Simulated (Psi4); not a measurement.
Molecule: C₂H₂ClN (enamine tautomer), SMILES ClC1=CN1.

```xyz
6

Cl     0.0704     2.1988     0.5825
C      0.0531     0.5677     0.2119
C      0.5054    -0.6288     0.2668
N     -0.8919    -0.3911    -0.3426
H      1.1014    -1.4697     0.5976
H     -0.7846    -0.3752    -1.3674
```

Unscaled harmonic wavenumbers and double-harmonic intensities, PBE0/def2-SVP (dispersion D4) in Psi4 1.11, at a geometry relaxed at this level, isolated molecule. Lorentzian lines of 30 cm⁻¹ full width. Close modes add up in the curve.

Which lines are the most intense, and is the structure a minimum?

Answer. The most intense lines lie at 1913.6 cm⁻¹ (78.5 km/mol), 760.8 cm⁻¹ (50.7 km/mol) and 617.3 cm⁻¹ (43.1 km/mol). It has no imaginary mode, so it is a minimum.

| cm⁻¹ | km/mol |
| --- | --- |
| 301.9 | 12.4 |
| 350.3 | 3.0 |
| 500.6 | 12.0 |
| 617.3 | 43.1 |
| 760.8 | 50.7 |
| 932.4 | 21.0 |
| 1124.7 | 30.5 |
| 1183.7 | 36.9 |
| 1357.5 | 8.8 |
| 1913.6 | 78.5 |
| 3354.7 | 17.4 |
| 3368.7 | 41.3 |

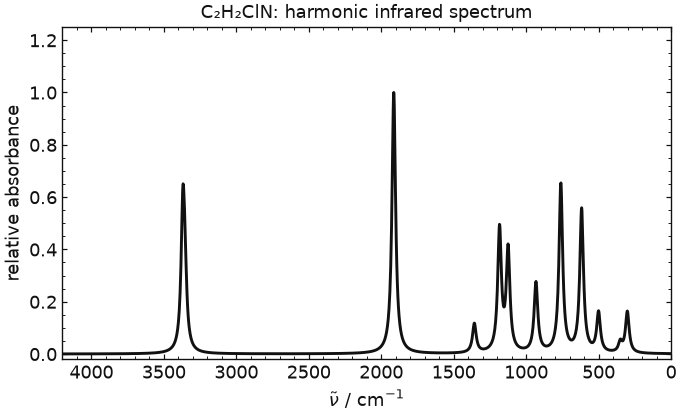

Caveats: double-zeta basis.

Timing: the Psi4 run behind this (6 atoms in its input) took 3.8 min on one thread of AMD EPYC 7R43 (Zen 3). Command: `psi4 -i c2h2cln.dat -o c2h2cln.out -n 1`. The host was shared with other jobs, which can slow a run.
